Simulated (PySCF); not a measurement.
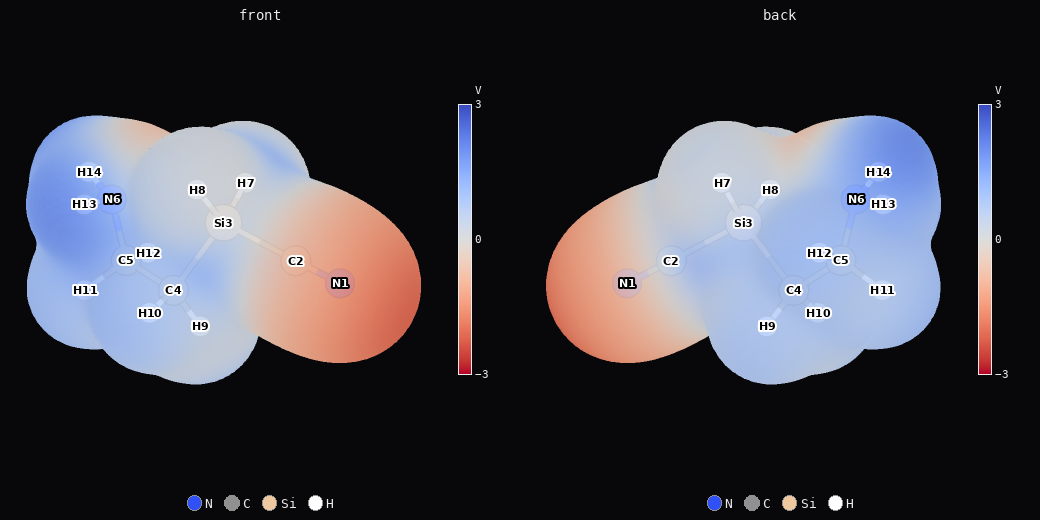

*C₃H₈N₂Si (SMILES N#C[SiH2]CCN). The electrostatic potential painted on the density surface at 0.002 e/bohr³, seen from the front and from behind; red is negative and blue positive.*

Geometry: GFN2-xTB.

Theory: PBE0/pcSseg-1, SCF density, gas phase, non-relativistic in PySCF 2.14.0.

Input

```
{"job": {"kind": "nmr", "xc": "PBE0", "basis": "pcSseg-1"}, "charge": 0, "multiplicity": 1}
N     -3.831809     1.005129     0.363373
C     -2.773081     0.584847     0.491691
Si    -1.045135    -0.111890     0.723001
C     -0.036100     0.609002    -0.724853
C      1.198030    -0.274364    -0.818178
N      1.534685    -0.648172     0.549971
H     -1.203898    -1.561062     0.628465
H     -0.631374     0.377579     2.037316
H     -0.583043     0.619886    -1.666031
H      0.252659     1.639453    -0.514058
H      2.024058     0.217845    -1.354192
H      0.948190    -1.191770    -1.356241
H      1.942132     0.142871     1.036809
H      2.204008    -1.409827     0.580760
```

Command:

```sh
OMP_NUM_THREADS=1 python probes_run.py task.json out
```

Q: Which sites attract a positive test charge, and which a negative one?

A: A positive charge is drawn to the negative regions and a negative charge to the positive ones. The most negative region (about −2.1 V) lies over N1, the most positive (about +1.9 V) over H13 and H14. N1 is a likely acceptor of a hydrogen bond.

Q: What dipole moment does the calculation give?

A: Its dipole moment is 6.47 D.

The PBE0/pcSseg-1 NMR shielding run behind this (14 atoms in its input) needed 42 s of wall time on one thread of Arm Neoverse N1, with a peak memory of 0.67 GiB. The host was shared with other jobs.
